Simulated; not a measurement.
# 1T-TaSeTe monolayer in a perpendicular field

Wanted: the out-of-plane response of the 1T-TaSeTe monolayer. A positive field points along +c.

Method: plane-wave DFT, PBE-D3(BJ), built-in PAW.

### 1. Starting point

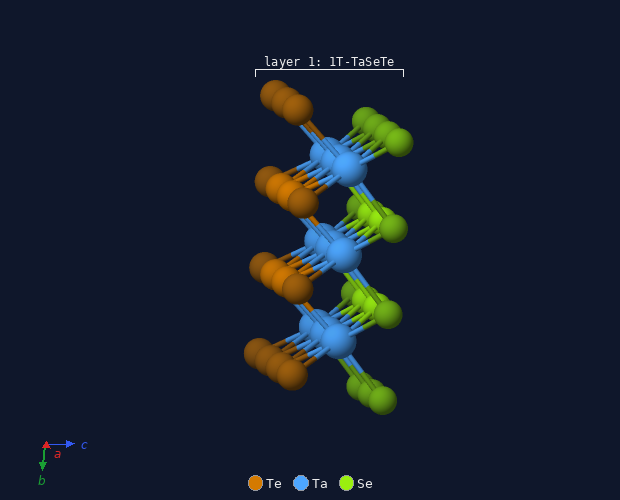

The cell as given, from the side, with the c axis across the page (tellurium orange, tantalum blue, selenium green). 2×2×1 cells are drawn. Some periodic images of atoms are drawn too.

The cell holds 3 atoms: 1 Te, 1 Ta and 1 Se. Its edges and angles: a = 3.828 Å, b = 3.828 Å, c = 38.161 Å, α = 90.0°, β = 90.0°, γ = 120.0°. Vacuum lies along c.

### 2. Relaxing the slab

The starting cell is a guess, so the in-plane lattice and the atoms are relaxed first, with the slab cut off from its images along the normal.

Input file input.yaml:

```yaml
crystal:
  lattice:
    - [3.827645, 0.0, 0.0]
    - [-1.9138225, 3.3148378067, 0.0]
    - [0.0, 0.0, 38.1605983637]
  atoms:
    - { symbol: Te, position: [0.6666666667, 0.3333333333, 0.453347189] }
    - { symbol: Ta, position: [0.0, 0.0, 0.5037622936], spin: 1.0 }
    - { symbol: Se, position: [0.3333333333, 0.6666666667, 0.546652811] }
  periodic: [true, true, false]
magnetization:
  spin_polarized: true
kpoints:
  mp_grid: { grid: [12, 12, 1] }
hamiltonian:
  xc: pbe
  dispersion: d3bj
scf:
  occupations: { method: fermi_dirac, width: 0.05 }
  convergence: { dr2_threshold: 1.0e-09 }
relax:
  f_tol: 0.004
  max_steps: 90
  cell: {}
output:
  write_potential: true
  write_density: true
  volumetric_format: npy
```

Launch:

```
dft run input.yaml --threads 4 --pin off --max-ram 6144MiB --backend cpu --events-out ev --progress --plain --runs-dir out
```

Numbers of over 12 decimals in the logs are rounded to 6 here.

Output:

```text
Warning: relax.cell: scf.convergence.dr2_threshold = 1e-9 eV is looser than the 1.6314116076e-10 eV advised for a relaxation that steers and ends on the stress (1e-10 eV for each atom of the cell: 3, times the square of relax.cell.stress_2d_tol = 0.05 N/m over 13.6 Å (the atoms' height at the walk's start and 5 Å past either face), 3.687e-2 GPa, over a crystal's default 0.05). What an SCF threshold leaves in a stress goes as its square root, and in the free energy as the threshold itself, and one threshold admits the most on a small cell: [figures from the program's tests cut] Set scf.convergence.dr2_threshold to 1.6314116076e-10 eV or tighter. [rest of the remark cut]
Engine: dft, aarch64-unknown-linux-gnu
Pseudopotentials: kind: paw
Pseudopotential: Te, paw, valence charge 16, recommended cutoff 420 eV (normal), Te.paw
Pseudopotential: Ta, paw, valence charge 13, recommended cutoff 420 eV (normal), Ta.paw
Pseudopotential: Se, paw, valence charge 16, recommended cutoff 420 eV (normal), Se.paw
Functional definition: PBE
  parameter kappa = 0.804
  parameter beta = 0.066725
  exchange = pbe_x(kappa = kappa, mu = beta*pi^2/3)
  correlation = pbe_c(beta = beta)
Crystal: 3 atoms, lattice volume = 484.183 Å³
Basis set: ecut = 420 eV, 9451 PW (Γ), exchange–correlation on 54×54×512 points (8 copies of the dense FFT grid, shifted against one another)
Bands: 28, of which v1, the nominal top of the filled ones, is band 23 counted from 1 (22 counted from 0)
Symmetry: 6 space group operations
Space group: P3m1 (ITA 156), of the structure as read, at distance tolerance 7.9e-5 Å
Magnetic group: BNS 156.49 (UNI 1279), of the structure as read, at distance tolerance 7.9e-5 Å
k-points: 19 of 144 (time reversal used)
Non-local potential: Te, projectors of the file, l = 0: 2, l = 1: 2, l = 2: 2, l = 3: 2
Non-local potential: Ta, projectors of the file, l = 0: 3, l = 1: 2, l = 2: 2, l = 3: 1
Non-local potential: Se, projectors of the file, l = 0: 2, l = 1: 2, l = 2: 3, l = 3: 1
PAW form: soft (Blöchl's): semilocal exchange-correlation on the pseudo side does not see the compensation charge
PAW one-centre angular grid: Te, 590 points (default); XC on 64 Gauss nodes
PAW one-centre angular grid: Ta, 590 points (default); XC on 64 Gauss nodes
PAW one-centre angular grid: Se, 590 points (default); XC on 64 Gauss nodes
Initial density: superposition of atomic densities (neutral atoms: chi_scale 0, normalization atom)
Starting moments: Σ|m| = 1 μB on 1 of 3 sites
Initial wavefunctions: pseudopotential atomic-orbital guess
Functional: x = pbe(κ = 0.804, μ = 0.219515), c = pbe(β = 0.066725)
SCF iter   1: F=—  HF=-22383.635191 eV  |F-HF|=—  |Δ(HF+E_count)|=         —  Δρ=7.75e-3 (↑7.75e-3 ↓6.26e-3)  dr2=1.43e0  dr2_m=2.39e-2  M=0.591 μB ∫|m|=0.790 μB  β_m=0.30  ethr=3.10e-3  ⟨swp⟩=15.3  Hψ=6933  notcnv=0
Mixer restart at iter 1: flushing history
preconditioner: auto → LDOS  [metal: Δε(μ)=0.036 eV  Ē_g=7.602 eV  σ=0.050 eV  W_gap=0.18  n_scr=22 (ndim 8)  ℏωp=7.0 eV  f_vac=0.796  D(μ)=2.11/eV (n_scr^D=10)]
spin=Collinear: LDOS preconditioning applied to the charge; magnetization (m = ρ↑ − ρ↓) channel mixes plain (no charge-response kernel on spin).
SCF iter   2: F=—  HF=-22383.430418 eV  |F-HF|=—  |Δ(HF+E_count)|=   2.05e-1  Δρ=5.42e-3 (↑5.42e-3 ↓4.35e-3)  dr2=6.10e-1  dr2_m=1.34e-2  M=0.553 μB ∫|m|=0.757 μB  β_m=0.55  ethr=3.10e-3  ⟨swp⟩=2.2  Hψ=1738  notcnv=0  defer=10
SCF iter   3: F=—  HF=-22383.335992 eV  |F-HF|=—  |Δ(HF+E_count)|=   9.44e-2  Δρ=1.49e-3 (↑1.49e-3 ↓1.20e-3)  dr2=2.03e-2  dr2_m=2.31e-3  M=0.441 μB ∫|m|=0.645 μB  β_m=0.58  ethr=1.35e-3  ⟨swp⟩=4.1  Hψ=2091  notcnv=0  defer=11
SCF iter   4: F=—  HF=-22383.356517 eV  |F-HF|=—  |Δ(HF+E_count)|=         —  Δρ=1.45e-3 (↑1.45e-3 ↓1.26e-3)  dr2=1.63e-3  dr2_m=7.53e-3  M=0.273 μB ∫|m|=0.433 μB  β_m=0.58  ethr=4.51e-5  ⟨swp⟩=3.5  Hψ=2493  notcnv=0  defer=9
SCF iter   5: F=—  HF=-22383.359434 eV  |F-HF|=—  |Δ(HF+E_count)|=   2.92e-3  Δρ=9.31e-4 (↑9.31e-4 ↓8.97e-4)  dr2=2.79e-4  dr2_m=3.61e-3  M=0.225 μB ∫|m|=0.357 μB  β_m=0.66  ethr=3.62e-6  ⟨swp⟩=3.1  Hψ=2003  notcnv=0  defer=9
SCF iter   6: F=—  HF=-22383.362956 eV  |F-HF|=—  |Δ(HF+E_count)|=   3.52e-3  Δρ=4.33e-4 (↑4.33e-4 ↓3.81e-4)  dr2=9.28e-5  dr2_m=7.31e-4  M=0.132 μB ∫|m|=0.207 μB  β_m=0.89  ethr=6.20e-7  ⟨swp⟩=4.0  Hψ=2635  notcnv=0  defer=9
SCF iter   7: F=—  HF=-22383.364227 eV  |F-HF|=—  |Δ(HF+E_count)|=   1.27e-3  Δρ=1.88e-4 (↑1.25e-4 ↓1.88e-4)  dr2=1.42e-4  dr2_m=1.04e-4  M=0.056 μB ∫|m|=0.085 μB  β_m=0.95  ethr=2.06e-7  ⟨swp⟩=4.2  Hψ=2663  notcnv=0  defer=7
SCF iter   8: F=—  HF=-22383.364480 eV  |F-HF|=—  |Δ(HF+E_count)|=   2.54e-4  Δρ=4.51e-5 (↑3.99e-5 ↓4.51e-5)  dr2=3.52e-6  dr2_m=7.24e-6  M=0.012 μB ∫|m|=0.018 μB  β_m=0.97  ethr=2.06e-7  ⟨swp⟩=3.4  Hψ=2343  notcnv=0  defer=7
SCF iter   9: F=—  HF=-22383.364495 eV  |F-HF|=—  |Δ(HF+E_count)|=   1.43e-5  Δρ=1.28e-5 (↑1.28e-5 ↓1.15e-5)  dr2=2.58e-6  dr2_m=2.69e-7  M=-0.002 μB ∫|m|=0.004 μB  β_m=0.82  ethr=7.82e-9  ⟨swp⟩=4.7  Hψ=2673  notcnv=0  defer=7
SCF iter  10: F=—  HF=-22383.364494 eV  |F-HF|=—  |Δ(HF+E_count)|=   3.31e-7  Δρ=5.59e-6 (↑5.59e-6 ↓5.56e-6)  dr2=7.10e-8  dr2_m=1.27e-7  M=-0.002 μB ∫|m|=0.003 μB  β_m=0.84  ethr=5.73e-9  ⟨swp⟩=2.9  Hψ=2167  notcnv=0  defer=7
SCF iter  11: F=—  HF=-22383.364495 eV  |F-HF|=—  |Δ(HF+E_count)|=   4.83e-7  Δρ=1.26e-6 (↑1.08e-6 ↓1.26e-6)  dr2=7.39e-9  dr2_m=5.37e-9  M=-0.000 μB ∫|m|=0.000 μB  β_m=0.81  ethr=1.58e-10  ⟨swp⟩=4.2  Hψ=2644  notcnv=0  defer=7
SCF iter  12: F=—  HF=-22383.364495 eV  |F-HF|=—  |Δ(HF+E_count)|=   1.59e-8  Δρ=3.86e-7 (↑3.86e-7 ↓3.19e-7)  dr2=6.75e-10  dr2_m=4.98e-10  M=0.000 μB ∫|m|=0.000 μB  β_m=0.84  ethr=1.64e-11  ⟨swp⟩=3.4  Hψ=2376  notcnv=0  defer=7
SCF iter  13: F=—  HF=-22383.364495 eV  |F-HF|=—  |Δ(HF+E_count)|=   4.45e-9  Δρ=1.86e-7 (↑1.82e-7 ↓1.86e-7)  dr2=5.87e-11  dr2_m=1.38e-10  M=0.000 μB ∫|m|=0.000 μB  β_m=0.82  ethr=1.50e-12  ⟨swp⟩=3.4  Hψ=2424  notcnv=0  defer=7
SCF iter  14: F=-22383.364495 eV  HF=-22383.364495 eV  |F-HF|=1.16e-10  |Δ(HF+E_count)|=  9.93e-10  Δρ=4.57e-8 (↑4.02e-8 ↓4.57e-8)  dr2=8.73e-12  dr2_m=7.04e-12  M=0.000 μB ∫|m|=0.000 μB  ethr=1.00e-12  ⟨swp⟩=7.7  Hψ=6853  notcnv=0
[...]
relax step   4: F+E_penalty+E_count = -22383.91945835 eV  Δ(F+E_penalty+E_count) = -3.592e-2 eV  max|allowed force component| = 6.367e-2 eV/Å  Δτ_max = 0.0620 Å  P = +0.680 N/m  Ω = 410.396 Å³  energy of the carried Pulay correction = +2.049e-3 eV  fix = [c, alpha, beta]  reactions: c +0.000 N/m  (11 SCF iters, accepted)
[...]
relax step   5: F+E_penalty+E_count = -22383.92257825 eV  Δ(F+E_penalty+E_count) = -3.120e-3 eV  max|allowed force component| = 1.103e-2 eV/Å  Δτ_max = 0.0118 Å  P = -0.062 N/m  Ω = 416.859 Å³  energy of the carried Pulay correction = +1.856e-3 eV  fix = [c, alpha, beta]  reactions: c -0.000 N/m  (10 SCF iters, accepted)
[...]
relax step   6: F+E_penalty+E_count = -22383.92260746 eV  Δ(F+E_penalty+E_count) = -2.921e-5 eV  max|allowed force component| = 6.160e-4 eV/Å  Δτ_max = 0.0002 Å  P = -0.004 N/m  Ω = 416.532 Å³  energy of the carried Pulay correction = +1.866e-3 eV  fix = [c, alpha, beta]  reactions: c -0.000 N/m  (7 SCF iters, accepted)
Basis set: ecut = 420 eV, 8041 PW (Γ), exchange–correlation on 48×48×512 points (8 copies of the dense FFT grid, shifted against one another)
Initial wavefunctions: pseudopotential atomic-orbital guess (no wavefunctions were taken with the density)
iter 1 solved again at ethr=3.25e-7 eV; its pass at ethr=3.10e-3 eV (dr2=1.46e-4 eV) is discarded
SCF iter   1: F=—  HF=-22383.921188 eV  |F-HF|=—  |Δ(HF+E_count)|=         —  Δρ=2.41e-5 (↑2.41e-5 ↓2.41e-5)  dr2=1.20e-6  dr2_m=7.10e-11  M=0.000 μB ∫|m|=0.000 μB  β_m=0.65  ethr=3.25e-7  ⟨swp⟩=7.2  Hψ=11913  notcnv=0
preconditioner: auto → LDOS  [metal: Δε(μ)=0.046 eV  Ē_g=8.141 eV  σ=0.050 eV  W_gap=0.23  n_scr=18 (ndim 8)  ℏωp=7.5 eV  f_vac=0.801  D(μ)=1.98/eV (n_scr^D=10)]
spin=Collinear: LDOS preconditioning applied to the charge; magnetization (m = ρ↑ − ρ↓) channel mixes plain (no charge-response kernel on spin).
SCF iter   2: F=—  HF=-22383.921272 eV  |F-HF|=—  |Δ(HF+E_count)|=   8.38e-5  Δρ=8.44e-6 (↑8.44e-6 ↓8.44e-6)  dr2=2.24e-7  dr2_m=3.86e-11  M=0.000 μB ∫|m|=0.000 μB  β_m=0.52  ethr=2.66e-9  ⟨swp⟩=3.7  Hψ=2423  notcnv=0
SCF iter   3: F=—  HF=-22383.921272 eV  |F-HF|=—  |Δ(HF+E_count)|=   3.17e-7  Δρ=3.25e-6 (↑3.25e-6 ↓3.23e-6)  dr2=2.30e-8  dr2_m=2.22e-11  M=0.000 μB ∫|m|=0.000 μB  β_m=0.59  ethr=4.99e-10  ⟨swp⟩=2.8  Hψ=2226  notcnv=0
SCF iter   4: F=—  HF=-22383.921272 eV  |F-HF|=—  |Δ(HF+E_count)|=   8.23e-8  Δρ=5.15e-7 (↑5.15e-7 ↓5.09e-7)  dr2=1.79e-9  dr2_m=1.07e-11  M=0.000 μB ∫|m|=0.000 μB  β_m=0.67  ethr=5.10e-11  ⟨swp⟩=3.2  Hψ=2251  notcnv=0
SCF iter   5: F=-22383.921272 eV  HF=-22383.921272 eV  |F-HF|=1.12e-9  |Δ(HF+E_count)|=   3.58e-9  Δρ=1.01e-7 (↑9.14e-8 ↓1.01e-7)  dr2=5.16e-10  dr2_m=2.32e-12  M=0.000 μB ∫|m|=0.000 μB  ethr=2.22e-12  ⟨swp⟩=13.3  Hψ=8777  notcnv=0
the starting moments were not kept: the SCF closed with an absolute magnetisation of 1.0e-5 μB, where they sum to 1 μB in size (1 site). That is at most 0.1 of that sum. Measured as dr2_m measures the in/out step, that magnetisation stands 1.3e-11 eV from none, at or under the dr2_threshold of 1.0e-9 eV: it is no larger than a step whose dr2_m would equal this threshold.
SCF 7 converged in 5 iterations: F = -22383.921272 eV  dr2 = 5.16e-10
relax step   7: F+E_penalty+E_count = -22383.92127242 eV  Δ(F+E_penalty+E_count) = +1.335e-3 eV  max|allowed force component| = 2.825e-4 eV/Å  Δτ_max = 0.0000 Å  P = -0.014 N/m  Ω = 416.532 Å³  fix = [c, alpha, beta]  reactions: c -0.000 N/m  stress off target by 1.41e-2 N/m on what of the cell is left free  SCF on the basis re-selected at this cell (its energy is not comparable with the rows above)  (5 SCF iters)
basis re-selected at this cell: Δ(F+E_penalty+E_count) = +1.335e-3 eV, ΔP = -0.010 N/m vs the last step (what re-selecting the basis moved, of the pressure what is left beyond the Pulay correction that the steps carried, after the strain that the cell walked since its last selection, with what the two solves' SCF thresholds leave and, on support functions, any second-order correction that the steps lacked; it is no measure of the basis error at this ecutwfc). The dense FFT grid was sized anew with the basis: this SCF ran on 24×24×256 points, the steps before it on 27×27×256, so part of this shift can come from that change (see relax.cell in the input reference). [rest of the remark cut]
WARN: The input density's exchange-correlation potential varies sharply where the density is thin. Do not read a vacuum level from v_tot or v_xc, or from such a field of the output density. On a cell that repeats whose density bears no net charge and no dipole along the vacuum's axis use v_es (v_loc + v_h of the components); under efield.dipole_correction with no amplitude use v_es + v_field, which holds any external [...]
SCF converged after 5 iterations
Magnetization: 0.0000 μB (22.5000 up, 22.5000 down)
Absolute magnetization: 0.0000 μB (∫|ρ↑−ρ↓|, with the PAW one-centre terms)
Spin contamination: 0.0000 ħ² per cell (⟨S²⟩ above its minimum at these occupations)
Per-site moments (μB) at R_I (Å): [(-6.311842422464799e-7, 1.152489), (5.0057576421899165e-6, 1.072439), (-1.2684312783548481e-8, 1.072439)]
Free energy (F): -22383.921272 eV
Harris-Foulkes:  -22383.921272 eV  (|F-HF|=1.12e-9)
Internal energy: -22383.904829 eV  (E = F + TS)
E sigma→0 (E₀):  -22383.913051 eV
Entropy (-TS):   -0.016444 eV (-5.481 meV/atom)
Fermi energy:    -4.417000 eV
--- Per-component energies (eV) ---
  E_band       = -1485.873355
  E_kinetic    = 665.611314
  E_local      = -134206.955876  (includes V_loc(G=0)·N_el)
  E_nonlocal   = -891.549839
  E_hartree    = 66814.152519
  E_xc         = -447.313536
  E_vxc        = -406.828922  (∫ρ·V_xc dr)
  E_paw        = -14970.507030  (= ΣΔE_a)
  E_vpaw       = -274.452029  (= ΣTr[D̂ρ^β])
  E_aug_tail   = -0.000608  (compensation charges beyond the density's cutoff)
  E_ewald      = 60653.680283
  E_disp       = -1.022055  (pairwise vdW)
  E_smearing   = -0.016444  (= −TS)
  E_closure    = -0.000000  (closes the sum)
  Σ components = -22383.921272   (vs F -22383.921272, Δ=0.00e0)
--- Forces (eV/Å), atoms counted from 1 ---
  atom   1  Te    -0.00000000    -0.00000000     0.00004678
  atom   2  Ta    -0.00000000     0.00000000     0.00023759
  atom   3  Se     0.00000000     0.00000000    -0.00028152
  max |Σ_I F_I| component: 2.85e-6 eV/Å
--- 2D stress c σ (N/m, compression-positive) ---
       -0.014141       0.000000       0.000000
       -0.000000      -0.014141       0.000000
        0.000000       0.000000      -0.000000
  P = ½ c Tr σ = -0.0141 N/m
--- Band table (eV; the first three rows and the last of 38) ---
  k-point 0 ↑: bands = [... 19 lower, -7.0256, -4.3891, -4.2222, -4.2222, -3.7675, -3.7675, -1.0002, -0.3992, ... 1 higher]
  k-point 1 ↑: bands = [... 19 lower, -6.6426, -5.0699, -4.6567, -4.3709, -3.5082, -3.3511, -0.9733, -0.7897, ... 1 higher]
  k-point 2 ↑: bands = [... 19 lower, -6.6189, -6.1908, -5.1405, -4.5533, -3.3218, -2.9305, -1.5414, -0.6116, ... 1 higher]
  k-point 18 ↓: bands = [... 19 lower, -7.8390, -7.6519, -7.4198, -3.3158, -3.0677, -3.0558, -0.9074, -0.4039, ... 1 higher]
  the weakly bound empty levels are not read free of the cell's end (no_gap_told)
--- Relaxed structure (6 steps of the walk, 6 accepted, 1 SCFs on fresh bases) ---
  F+E_penalty+E_count = -22383.92127242 eV   max|allowed force component| = 2.825e-4 eV/Å   (the final SCF, on the basis selected at the relaxed cell)
  cell:  # Å, volume = 416.5319 Å³
    - [3.550187, 0.0, 0]
    - [-1.775094, 3.074552, 0]
    - [0, 0, 38.1605983637]
  atoms:
    - { symbol: Te, position: [0.666667, 0.333333, 0.454115] }
    - { symbol: Ta, position: [-1.125169959452938e-19, 0, 0.503868] }
    - { symbol: Se, position: [0.333333, 0.666667, 0.545779] }
```

It took 85 s on 4 threads of Arm Neoverse V2, shared host; peak memory 1.1 GiB.

The steps of the relaxation:

| step | energy less that of the first step (eV) | largest force component (eV/Å) | volume (Å³) |
| --- | --- | --- | --- |
| 1 | 0.0000 | 1.5824 | 484.18 |
| 2 | -0.3104 | 0.7661 | 469.91 |
| 3 | -0.5190 | 0.2119 | 438.01 |
| 4 | -0.5550 | 0.0637 | 410.40 |
| 5 | -0.5581 | 0.0110 | 416.86 |
| 6 | -0.5581 | 0.0006 | 416.53 |
| 7* | -0.5568 | 0.0003 | 416.53 |

Relaxation steps marked * repeat the geometry before them on a plane-wave basis chosen anew for their cell, so energy and pressure can jump there.

Forces are held to the 6 operations that the run works with; a distortion that breaks them can't arise in this run.

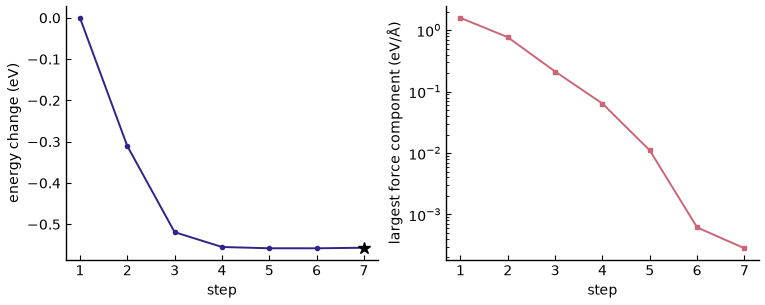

Energy and largest force along the relaxation. Stars mark steps on a basis chosen anew.

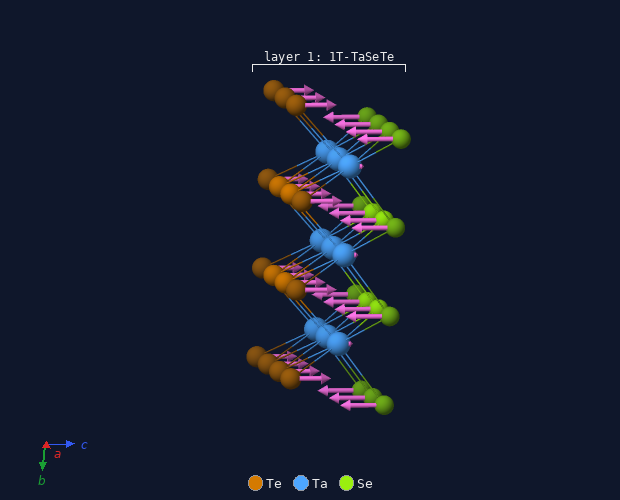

Displacements in the relaxation, exaggerated, measured against the changing cell; the longest in the cell stands for 0.03 Å. 2×2×1 cells are drawn. Some periodic images of atoms are drawn too.

| cell as run | before | after | change |
| --- | --- | --- | --- |
| a (Å) | 3.828 | 3.550 | -7.2 % |
| b (Å) | 3.828 | 3.550 | -7.2 % |

The atoms that moved most (Å, along periodic axes as changes of fractional coordinates times the final cell, across vacuum about the mean position):

| atom | dx | dy | dz | length |
| --- | --- | --- | --- | --- |
| Se3 | 0.000 | 0.000 | -0.033 | 0.033 |
| Te1 | 0.000 | 0.000 | 0.029 | 0.029 |

Final coordinates:

```cif
data_structure
_symmetry_space_group_name_H-M 'P 1'
_symmetry_Int_Tables_number 1
_cell_length_a 3.5502
_cell_length_b 3.5502
_cell_length_c 38.1606
_cell_angle_alpha 90.000
_cell_angle_beta 90.000
_cell_angle_gamma 120.000
_cell_volume 416.53
loop_
_atom_site_label
_atom_site_type_symbol
_atom_site_fract_x
_atom_site_fract_y
_atom_site_fract_z
_atom_site_occupancy
Te1 Te 0.66667 0.33333 0.45412 1
Ta2 Ta 0.00000 0.00000 0.50387 1
Se3 Se 0.33333 0.66667 0.54578 1
```

Numbers from this step:

| Quantity | Value |
| --- | --- |
| energy at zero smearing | -22383.9131 eV |

The lattice constant a goes from 3.828 to 3.550 Å.

(Part 1 of 3 ends here.)

[Logs are printed without paths, hosts, clocks, repeated set-up lines and the standing remarks that a program may print on its own settings, such as how far it seeks lower states.]

[Hosts, paths, dates, database ids (printed as entryN), source tags and the programs' standing remarks are cut or masked in the printed files.]

[Maps of the electrostatic potential energy from the program leave out the sawtooth potential of an applied field or a dipole correction, so their vacuum need not be flat; planar profiles and work functions include it.]
